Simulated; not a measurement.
**Pulling apart: (SiH2)4 chain with methylene thiolate ends, between Au (111) faces with adatoms**

Wanted: the geometry, energy and conductance at each step of a pull.

Program: an electronic-structure code. Level of theory: DFT PBE, plane waves, PAW; transmission of a junction between electrodes, in the first sound run; inputs show where later runs differ. Results are calculated unless marked as measured.

### Step 1. Starting point

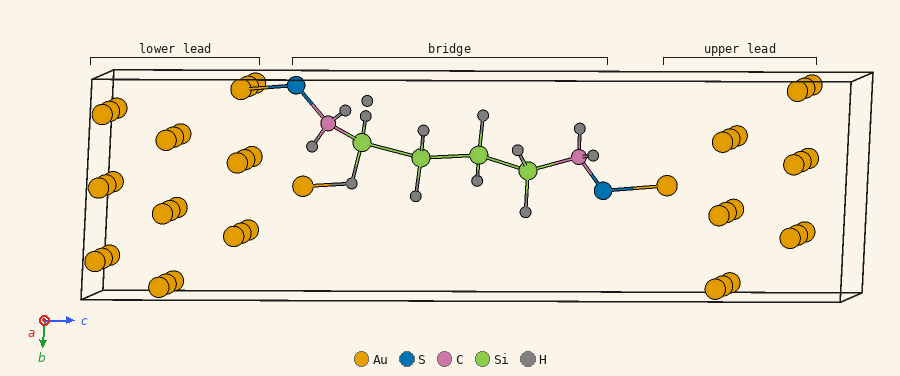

The starting structure, seen from the side, with the c axis across the page (gold orange, sulfur blue, carbon pink, silicon green, hydrogen grey). Bonds to atoms that aren't drawn are left out. Some periodic images of atoms are drawn too.

The cell holds 67 atoms: 47 Au, 2 S, 2 C, 4 Si and 12 H. Its edges and angles: a = 8.825 Å, b = 8.825 Å, c = 26.986 Å, α = 90.0°, β = 90.0°, γ = 60.0°. Regions: lower lead, 28 atoms (28 Au); bridge, 20 atoms (2 S, 2 C, 4 Si and 12 H); upper lead, 19 atoms (19 Au). The structure is stacked along c, and the current runs across the ab planes.

### Step 2. The open system, displacement 0 Å

The cell is now read as a scatterer between two semi-infinite leads, named by two sites one period apart. The scattering states in its self-consistent potential are matched to the leads' states at each energy. A mesh across the current samples the surface zone of the faces.

input.yaml

```yaml
crystal:
  lattice:
    - [8.8246926292, 0.0, 0.0]
    - [4.4123463146, 7.6424079975, 0.0]
    - [0.0, 0.0, 26.9856950113]
  atoms:
    - { symbol: Au, position: [0.833333333, 0.833333333, 0.0] }
    - { symbol: Au, position: [0.833333333, 0.166666667, 0.0] }
    - { symbol: Au, position: [0.833333333, 0.5, 0.0] }
    - { symbol: Au, position: [0.166666667, 0.833333333, 0.0] }
    - { symbol: Au, position: [0.166666667, 0.166666667, 0.0] }
    - { symbol: Au, position: [0.166666667, 0.5, 0.0] }
    - { symbol: Au, position: [0.5, 0.833333333, 0.0] }
    - { symbol: Au, position: [0.5, 0.166666667, 0.0] }
    - { symbol: Au, position: [0.5, 0.5, 0.0] }
    - { symbol: Au, position: [0.944444444, 0.944444444, 0.089001863] }
    - { symbol: Au, position: [0.944444444, 0.277777778, 0.089001863] }
    - { symbol: Au, position: [0.944444444, 0.611111111, 0.089001863] }
    - { symbol: Au, position: [0.277777778, 0.944444444, 0.089001863] }
    - { symbol: Au, position: [0.277777778, 0.277777778, 0.089001863] }
    - { symbol: Au, position: [0.277777778, 0.611111111, 0.089001863] }
    - { symbol: Au, position: [0.611111111, 0.944444444, 0.089001863] }
    - { symbol: Au, position: [0.611111111, 0.277777778, 0.089001863] }
    - { symbol: Au, position: [0.611111111, 0.611111111, 0.089001863] }
    - { symbol: Au, position: [0.055555556, 0.055555556, 0.178003725] }
    - { symbol: Au, position: [0.055555556, 0.388888889, 0.178003725] }
    - { symbol: Au, position: [0.055555556, 0.722222222, 0.178003725] }
    - { symbol: Au, position: [0.388888889, 0.055555556, 0.178003725] }
    - { symbol: Au, position: [0.388888889, 0.388888889, 0.178003725] }
    - { symbol: Au, position: [0.388888889, 0.722222222, 0.178003725] }
    - { symbol: Au, position: [0.722222222, 0.055555556, 0.178003725] }
    - { symbol: Au, position: [0.722222222, 0.388888889, 0.178003725] }
    - { symbol: Au, position: [0.722222222, 0.722222222, 0.178003725] }
    - { symbol: Au, position: [0.4942601381, 0.5037443081, 0.2594246027] }
    - { symbol: S, position: [0.9186136479, 0.0268742003, 0.2559155545] }
    - { symbol: C, position: [0.8889756284, 0.2009006711, 0.2998349921] }
    - { symbol: Si, position: [0.6828207378, 0.296009096, 0.3397137197] }
    - { symbol: Si, position: [0.7484841186, 0.361978271, 0.4202257814] }
    - { symbol: Si, position: [0.5973860901, 0.3550577878, 0.4921004621] }
    - { symbol: Si, position: [0.7217024506, 0.4200194843, 0.561241183] }
    - { symbol: C, position: [0.6864771822, 0.3582463055, 0.6264527232] }
    - { symbol: S, position: [0.4791326296, 0.5199952784, 0.6546302966] }
    - { symbol: H, position: [1.002774609, 0.1371961096, 0.3247525358] }
    - { symbol: H, position: [0.8964508575, 0.3059197324, 0.2802794578] }
    - { symbol: H, position: [0.6054198173, 0.1796443085, 0.3407688026] }
    - { symbol: H, position: [0.5276773201, 0.4888172744, 0.3245174357] }
    - { symbol: H, position: [0.7373395328, 0.5368459519, 0.415592067] }
    - { symbol: H, position: [0.9390911847, 0.2295987565, 0.4272203583] }
    - { symbol: H, position: [0.6232729099, 0.1741056281, 0.4958074018] }
    - { symbol: H, position: [0.4056122524, 0.4802556166, 0.486068451] }
    - { symbol: H, position: [0.9153894016, 0.3184494167, 0.551925307] }
    - { symbol: H, position: [0.6643873049, 0.6106540344, 0.55918267] }
    - { symbol: H, position: [0.6966512307, 0.2289187283, 0.6261119873] }
    - { symbol: H, position: [0.7969147914, 0.3467001214, 0.6482817067] }
    - { symbol: Au, position: [0.5112141362, 0.4946712451, 0.7394983647] }
    - { symbol: Au, position: [0.277777778, 0.277777778, 0.821996275] }
    - { symbol: Au, position: [0.277777778, 0.611111111, 0.821996275] }
    - { symbol: Au, position: [0.277777778, 0.944444444, 0.821996275] }
    - { symbol: Au, position: [0.611111111, 0.277777778, 0.821996275] }
    - { symbol: Au, position: [0.611111111, 0.611111111, 0.821996275] }
    - { symbol: Au, position: [0.611111111, 0.944444444, 0.821996275] }
    - { symbol: Au, position: [0.944444444, 0.277777778, 0.821996275] }
    - { symbol: Au, position: [0.944444444, 0.611111111, 0.821996275] }
    - { symbol: Au, position: [0.944444444, 0.944444444, 0.821996275] }
    - { symbol: Au, position: [0.388888889, 0.388888889, 0.910998137] }
    - { symbol: Au, position: [0.388888889, 0.722222222, 0.910998137] }
    - { symbol: Au, position: [0.388888889, 0.055555556, 0.910998137] }
    - { symbol: Au, position: [0.722222222, 0.388888889, 0.910998137] }
    - { symbol: Au, position: [0.722222222, 0.722222222, 0.910998137] }
    - { symbol: Au, position: [0.722222222, 0.055555556, 0.910998137] }
    - { symbol: Au, position: [0.055555556, 0.388888889, 0.910998137] }
    - { symbol: Au, position: [0.055555556, 0.722222222, 0.910998137] }
    - { symbol: Au, position: [0.055555556, 0.055555556, 0.910998137] }
kpoints:
  mp_grid: { grid: [4, 4, 1] }
scf:
  occupations: { method: fermi_dirac, width: 0.1 }
hamiltonian:
  xc: pbe
output:
  transmission:
    leads: [[58, 8]]
    e_range: [-0.42, 0.42]
    de: 0.035
    kmesh: [4, 4]
  write_potential: true
  write_density: true
  volumetric_format: npy
```

The run is started by

```bash
dft run input.yaml --threads 16 --pin off --max-ram 61440MiB --backend cuda --events-out ev --progress --plain --runs-dir out --max-vram 78GiB
```

Numbers of over 12 decimals in the logs are rounded to 6 here.

The log of the run:

```text
Engine: dft, aarch64-unknown-linux-gnu
Pseudopotentials: kind: paw
Pseudopotential: Au, paw, valence charge 19, recommended cutoff 420 eV (normal), Au.paw
Pseudopotential: S, paw, valence charge 6, recommended cutoff 420 eV (normal), S.paw
Pseudopotential: C, paw, valence charge 4, recommended cutoff 420 eV (normal), C.paw
Pseudopotential: Si, paw, valence charge 4, recommended cutoff 420 eV (normal), Si.paw
Pseudopotential: H, paw, valence charge 1, recommended cutoff 420 eV (normal), H.paw
Functional definition: PBE
  parameter kappa = 0.804
  parameter beta = 0.066725
  exchange = pbe_x(kappa = kappa, mu = beta*pi^2/3)
  correlation = pbe_c(beta = beta)
[...]
Crystal: 67 atoms, lattice volume = 1819.967 Å³
Basis set: ecut = 420 eV, 35593 PW (Γ)
Bands: 565, of which v1, the nominal top of the filled ones, is band 471 counted from 1 (470 counted from 0)
Symmetry: 1 space group operations
Space group: P1 (ITA 1), of the structure as read, at distance tolerance 1.2e-4 Å
k-points: 10 of 16 (time reversal used)
Non-local potential: Au, projectors of the file, l = 0: 3, l = 1: 2, l = 2: 2, l = 3: 1
Non-local potential: S, projectors of the file, l = 0: 2, l = 1: 2, l = 2: 2
Non-local potential: C, projectors of the file, l = 0: 2, l = 1: 2, l = 2: 1
Non-local potential: Si, projectors of the file, l = 0: 2, l = 1: 2, l = 2: 2
Non-local potential: H, projectors of the file, l = 0: 2, l = 1: 1
PAW form: soft (Blöchl's): semilocal exchange-correlation on the pseudo side does not see the compensation charge
PAW one-centre angular grid: Au, 590 points (default); XC on 64 Gauss nodes
PAW one-centre angular grid: S, 110 points (default); XC on 64 Gauss nodes
PAW one-centre angular grid: C, 110 points (default); XC on 64 Gauss nodes
PAW one-centre angular grid: Si, 110 points (default); XC on 64 Gauss nodes
PAW one-centre angular grid: H, 110 points (default); XC on 64 Gauss nodes
Initial density: superposition of atomic densities (neutral atoms: chi_scale 0, normalization atom), corrected by the library's trained network
Initial wavefunctions: pseudopotential atomic-orbital guess
[...]
Functional: x = pbe(κ = 0.804, μ = 0.219515), c = pbe(β = 0.066725)
SCF iter   1: F=—  HF=-623052.150699 eV  |F-HF|=—  |Δ(HF+E_count)|=         —  Δρ=4.17e-3  dr2=6.41e0  ethr=1.77e-3  ⟨swp⟩=6.0  Hψ=21800  notcnv=0  defer=129
preconditioner: auto → LDOS  [metal: Δε(μ)=0.024 eV  Ē_g=8.434 eV  σ=0.100 eV  W_gap=0.06  n_scr=434 (ndim 8)  ℏωp=20.7 eV  f_vac=0.398  D(μ)=19.45/eV (n_scr^D=64)  β→1.0]
SCF iter   2: F=—  HF=-623052.009798 eV  |F-HF|=—  |Δ(HF+E_count)|=   1.41e-1  Δρ=5.26e-3  dr2=3.47e0  ethr=6.81e-4  ⟨swp⟩=2.0  Hψ=6624  notcnv=0  defer=656
SCF iter   3: F=—  HF=-623051.875099 eV  |F-HF|=—  |Δ(HF+E_count)|=   1.35e-1  Δρ=8.62e-4  dr2=7.50e-2  ethr=3.69e-4  ⟨swp⟩=2.0  Hψ=5318  notcnv=0  defer=656
SCF iter   4: F=—  HF=-623051.869145 eV  |F-HF|=—  |Δ(HF+E_count)|=   5.95e-3  Δρ=6.13e-4  dr2=2.06e-2  ethr=7.98e-6  ⟨swp⟩=2.0  Hψ=9110  notcnv=0  defer=631
SCF iter   5: F=—  HF=-623051.873834 eV  |F-HF|=—  |Δ(HF+E_count)|=   4.69e-3  Δρ=1.35e-4  dr2=5.40e-4  ethr=2.19e-6  ⟨swp⟩=2.0  Hψ=7935  notcnv=0  defer=629
SCF iter   6: F=—  HF=-623051.861502 eV  |F-HF|=—  |Δ(HF+E_count)|=   1.23e-2  Δρ=6.75e-5  dr2=2.80e-4  ethr=5.74e-8  ⟨swp⟩=2.1  Hψ=7893  notcnv=0  defer=629
[...]
SCF iter   8: F=—  HF=-623051.879376 eV  |F-HF|=—  |Δ(HF+E_count)|=   1.77e-2  Δρ=9.46e-6  dr2=5.01e-6  ethr=6.05e-9  ⟨swp⟩=2.0  Hψ=7784  notcnv=0  defer=629
SCF iter   9: F=—  HF=-623051.879376 eV  |F-HF|=—  |Δ(HF+E_count)|=   4.59e-7  Δρ=2.63e-6  dr2=2.40e-7  ethr=5.33e-10  ⟨swp⟩=2.1  Hψ=7832  notcnv=0  defer=629
SCF iter  10: F=-623051.879376 eV  HF=-623051.879376 eV  |F-HF|=4.82e-8  |Δ(HF+E_count)|=   1.49e-8  Δρ=9.46e-7  dr2=5.33e-8  ethr=1.06e-11  ⟨swp⟩=13.6  Hψ=24036  notcnv=0
SCF 1 converged in 10 iterations: F = -623051.879376 eV  dr2 = 5.33e-8
  greatest PAW one-centre occupation: 1.000 electrons in one spin orbital (limit 2), on the Au atom at site 18 (counted from 0), in its partial waves of l = 0
transmission: 39 of 390 steps passed
transmission: 89 of 390 steps passed
transmission: 119 of 390 steps passed
[...]
SCF converged after 10 iterations
[...]
--- Transmission ---
  basis      : 595 plane waves across, 39 finite elements along
  points     : 10, standing for a mesh of 4 x 4
  on the GPU : 10 of these points
  filling    : by the input's occupations and mesh, since the crystals that have channels conduct as metals do. If one of these is a semiconductor, that mesh has misplaced its level
  energies   : 25 from -0.420000 to 0.420000 eV about the Fermi level, 0.035000 eV apart; the leads are filled to 0.000000 eV, and channels, transmission and decay are at 0.000000 eV
  crystal 0  : Au9, at the sites [58, 8], period 2.4018 Å, over 12.01 Å; its Hamiltonian steps by up to 60.4 meV: too much for a lead, lay more layers or, if its atoms are ordered, name the step of that order
    offset         : up to 0.0000 Å between an atom of the period and one for which it stands
    filled         : 38.4 meV under the level at which it is neutral
    channels       : 7.687500e0 a spin
    conductance    : 8.7794e14 S/m² at 300 K; may be off by some 0.0 % by where its bands' edges are placed, 11.9 % from the k-mesh, 0.0 % from the distance to neutral
  junction   : crystal 0 to crystal 0, 0.50 to 25.09 Å
    transmission   : 3.182888e-3 a spin
    conductance    : 3.8164e11 S/m² at 300 K (3.4720e11 on every other point, 3.7233e11 on every other energy)
    error estimate : 2.4 % from the energy spacing and 10.5 % from band edges of the leads and from resonances (wavevectors taken as independent; lower de), 19.8 % from the k-mesh, 147.3 % from the steps of its leads' Hamiltonians or their offsets (lay more layers), 6.6 % from the distance to neutral
    resistance     : 2.6191e0 Ω µm² beyond half of each lead's own
```

Elapsed: 2.7 min, on 1 × NVIDIA GB200 with 16 threads of Arm Neoverse V2, shared host; peak memory 9.6 GiB; 19 min of CPU time.

This run has no spin polarisation although its electron count is odd.

Numbers from this step:

```
energy at zero smearing                                      : -623051.5786 eV
transmission at the Fermi level                              : 0.003183
step of the lead's Hamiltonian                               : 60.4 meV
conductance                                                  : 0.003322 G₀
conductance of the bulk lead, a 3×3 cell, mean over the mesh : 7.642 G₀
channels of the bulk lead, one spin, mean over the mesh      : 7.688
```

Transmission, one spin against energy, zero at the Fermi level:

```csv
energy (eV),"transmission, one spin"
-0.420,0.0151
-0.350,0.0109
-0.280,0.00723
-0.210,0.00556
-0.175,0.00522
-0.140,0.0112
-0.105,0.00429
-0.035,0.00340
0.000,0.00318
0.035,0.00303
0.105,0.00310
0.175,0.00266
0.210,0.00260
0.280,0.00271
0.350,0.00426
0.385,0.00736
0.420,0.00322
```

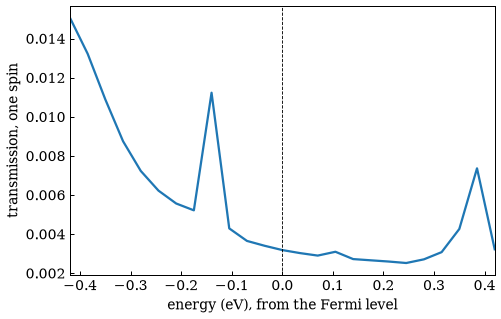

Transmission, one spin against energy.

Open channels of the lead, one spin against energy, zero at the Fermi level:

```csv
energy (eV),"open channels of the lead, one spin"
-0.420,5.81
-0.350,6.56
-0.280,6.62
-0.210,7.69
-0.175,7.44
-0.105,7.69
-0.035,7.69
0.000,7.69
0.035,7.69
0.105,7.56
0.175,7.69
0.210,7.69
0.280,7.31
0.350,7.31
0.420,7.31
```

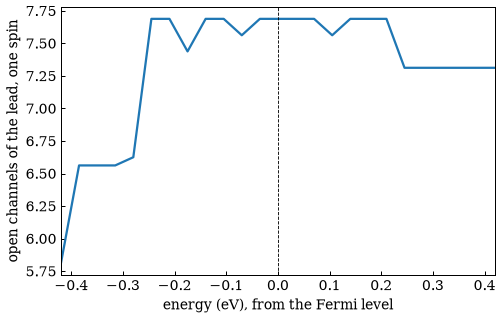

Open channels of the lead, one spin against energy.

The planar mean of the electrostatic potential energy, less the Fermi level oscillates, so the rows of the table below give means over windows of 2.5 Å about each position, cut where the curve ends. Its maxima inside the range that stand out by 2 % of the span (Å: eV): 1.3: 0.864, 3.5: 0.807, 6.2: 2.38, 8.3: 2.46, 10.3: 3.75, 12.2: 3.67, 14.2: 3.78, 16.2: 4.32, 18.7: 4.81, 20.7: 3.26, 23.3: 0.949, 25.9: 0.830. Its minima: 2.5: -15.9, 4.8: -16.0, 7.0: 0.787, 9.0: 1.46, 11.4: 1.75, 13.4: 1.92, 15.0: 2.05, 17.3: 2.62, 20.0: 2.83, 22.2: -16, 24.6: -16.2.

Table of planar mean of the electrostatic potential energy, less the Fermi level by z; means over each step:

```csv
z (Å),"planar mean of the electrostatic potential energy, less the Fermi level (eV)"
0.0,-7.47
2.5,-7.52
5.0,-7.06
7.5,1.65
10.0,2.66
12.5,2.69
15.0,3.23
17.5,3.52
20.0,3.19
22.5,-7.37
25.0,-7.71
```

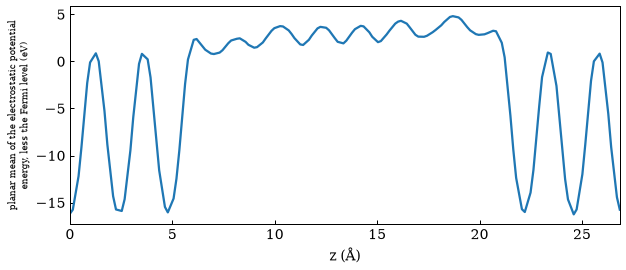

Planar mean of the electrostatic potential energy, less the Fermi level against z.

By hand: the program gives 3.8164 × 10^11 S/m² over the cell's cross-section of 67.44 Å² = 6.744 × 10^-19 m², so one cell conducts 2.574 × 10^-7 S. Divided by G0 = 2e²/h = 7.748 × 10^-5 S this is 0.00332 G0, a resistance of 3885 kΩ.

The conductance is 0.00332 G₀. This chain holds gauche bonds, so it is not the stretched conformer. The lead's Hamiltonian steps by 60.4 meV, which the program calls too much for a lead. The largest term of the program's error estimate is 147 %, from the steps of its leads' Hamiltonians or their offsets.

(Part 1 of 4 ends here.)

[Logs are printed without paths, hosts, clocks, repeated set-up lines and the standing remarks that a program may print on its own settings, such as how far it seeks lower states.]

[Hosts, paths, dates, database ids (printed as entryN), source tags and the programs' standing remarks are cut or masked in the printed files.]
